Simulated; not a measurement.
**C6H18GaSb: density, localisation and related maps**

The calculation's input:

```
crystal:
  periodic: [false, false, false]
  atoms:
    - {symbol: Ga, position_ang: [0.002183, -0.004873, -1.834389]}
    - {symbol: Sb, position_ang: [-0.012967, -0.009274, 1.024857]}
    - {symbol: C, position_ang: [1.143782, 1.510499, 2.068956]}
    - {symbol: C, position_ang: [-1.889300, 0.242813, 2.099642]}
    - {symbol: C, position_ang: [0.725534, -1.749465, 2.104465]}
    - {symbol: H, position_ang: [1.053129, 1.384686, 3.165274]}
    - {symbol: H, position_ang: [0.771759, 2.510847, 1.775836]}
    - {symbol: H, position_ang: [2.205534, 1.422714, 1.768882]}
    - {symbol: H, position_ang: [-2.350726, 1.202314, 1.797199]}
    - {symbol: H, position_ang: [-2.574076, -0.583505, 1.828630]}
    - {symbol: H, position_ang: [-1.714981, 0.239861, 3.193140]}
    - {symbol: H, position_ang: [0.120537, -2.632067, 1.821383]}
    - {symbol: H, position_ang: [1.778682, -1.931728, 1.816832]}
    - {symbol: H, position_ang: [0.659930, -1.586235, 3.197707]}
    - {symbol: C, position_ang: [1.995926, 0.004533, -2.077939]}
    - {symbol: H, position_ang: [2.234852, -0.009688, -3.163394]}
    - {symbol: H, position_ang: [2.479039, -0.886384, -1.625936]}
    - {symbol: H, position_ang: [2.466289, 0.913567, -1.650019]}
    - {symbol: C, position_ang: [-0.993727, 1.719424, -2.096460]}
    - {symbol: H, position_ang: [-1.072755, 1.938524, -3.183307]}
    - {symbol: H, position_ang: [-0.473742, 2.580311, -1.627426]}
    - {symbol: H, position_ang: [-2.026618, 1.672325, -1.694594]}
    - {symbol: C, position_ang: [-0.984400, -1.729833, -2.120213]}
    - {symbol: H, position_ang: [-2.002929, -1.708089, -1.680501]}
    - {symbol: H, position_ang: [-0.438756, -2.598692, -1.698377]}
    - {symbol: H, position_ang: [-1.102196, -1.912576, -3.210270]}
basis:
  gaussian: {orbitals: def2-TZVP, initial_orbitals: start.molden}
hamiltonian: {xc: pbe0, dispersion: d4}
scf: {omitted_lower_state_checks: [starts]}
output: {forces: true, orbitals: {seedname: orbitals}}
```

Run with:

```sh
dft run in.yaml --threads 4 --pin off --events-out ev --progress --plain --max-ram 6963MiB
```

Geometry: PBE-D4/def2-SVP; core potentials replace the inner electrons of Sb; not at a stationary point (largest force 0.8 eV/Å).

Theory: RKS PBE0-D4/def2-TZVP.

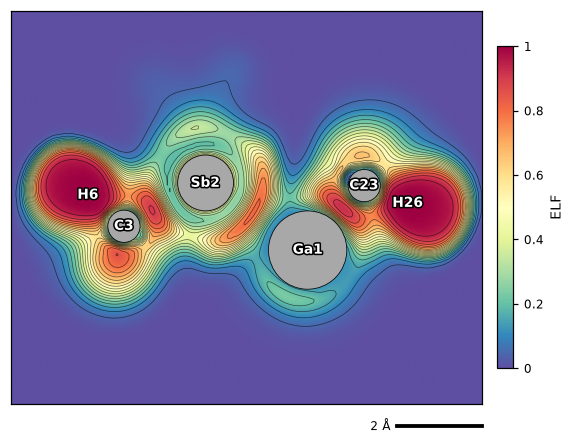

Figure 1. ELF on the plane of atoms Ga1, C23 and H26. Grey discs cover the atomic cores.

Q: Read the bonding off the picture.

A: Atoms in the plane: Ga, Sb, C and H. C–Ga (2.01 Å): the ELF peaks at about 0.90 in the valence shell of C, 0.7 Å from its nucleus, and is about 0.55 at the midpoint. C–Sb (2.18 Å): the ELF peaks at about 0.90 in the valence shell of C, 0.8 Å from its nucleus, and drops to about 0.20 between the two atoms. Ga–Sb (2.86 Å): the ELF peaks at about 0.80 between the atoms (a shared electron pair). C–H (1.11 Å): the ELF climbs to about 1 towards the hydrogen, as it does in any bond to H; an ordinary covalent bond to hydrogen.

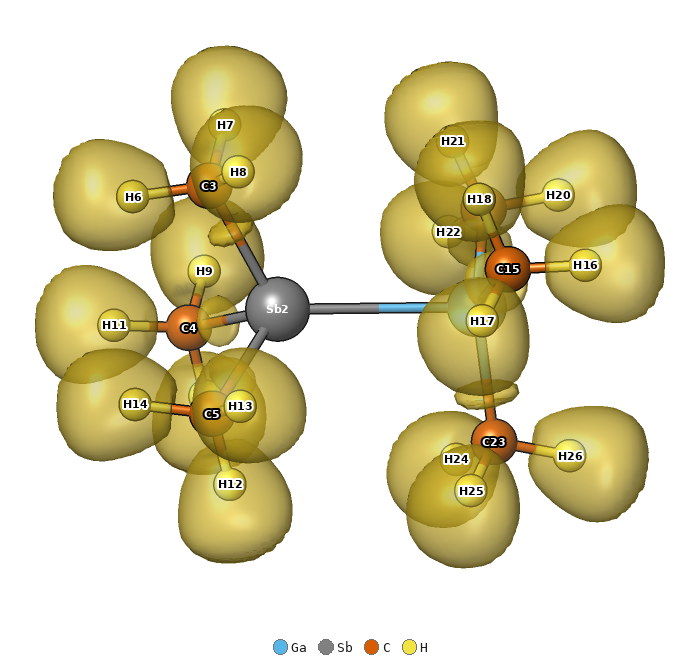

Figure 2. Isosurface of the electron localisation function at 0.85 (yellow), seen across its widest extent. Only the valence region is drawn (cores and ρ < 0.01 e/Å³ removed).

Q: Identify the bonds, lone pairs and shells in this picture.

A: The ELF exceeds this value in 18 regions around hydrogen nuclei, three lobes of the valence shell of C pointing towards Ga (polar bonds) and three lobes of the valence shell of C pointing towards Sb (polar bonds).

The PBE0-D4/def2-TZVP single point behind this (26 atoms in its input) took 31 s (wall time) on 4 threads of Arm Neoverse V2. The host was shared, and the program was a development build.
